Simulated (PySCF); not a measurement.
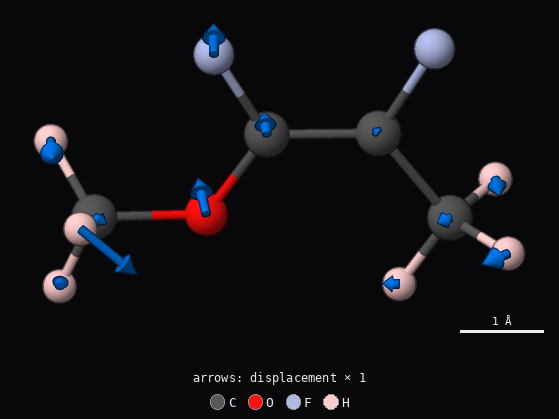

This is a relaxation of C4H6F2O. The starting structure is drawn; blue arrows show the displacements, at their true length. The two geometries are superimposed by the best rigid fit.

A ball-and-stick model, seen at a tilt.

The start comes from GFN2-xTB. Its atoms were then displaced at random by about 0.01 Å.

These are results of PBE0-D3(BJ)/def2-SVP geometry optimisation, gas phase in PySCF, not measurements. 

Q: Which element moves most?

A: Hydrogen: up to 0.92 Å, against 0.58 Å for oxygen.

Q: Describe the change and its energy.

A: The largest move after the best rigid fit is that of an H atom, 0.92 Å. Largest moves by element: H 0.92 Å, O 0.58 Å, F 0.52 Å, C 0.37 Å. Some distances before and after: C–H 1.064 → 1.097 Å, C–O 1.389 → 1.418 Å, C–H 1.131 → 1.104 Å, C–F 1.360 → 1.340 Å. Among the angles between lasting bonds that change: O–C–F 118.2° → 114.7°. Among other motions, groups turn about C–O by about 50°. After 8 geometry steps the energy has fallen by 17.7 kJ/mol.

The PBE0-D3(BJ)/def2-SVP geometry optimisation behind this (13 atoms in its input) took 2.2 min on one thread of Intel Xeon at 2.5 GHz, with a peak memory of 0.54 GiB. The host was shared with other jobs.
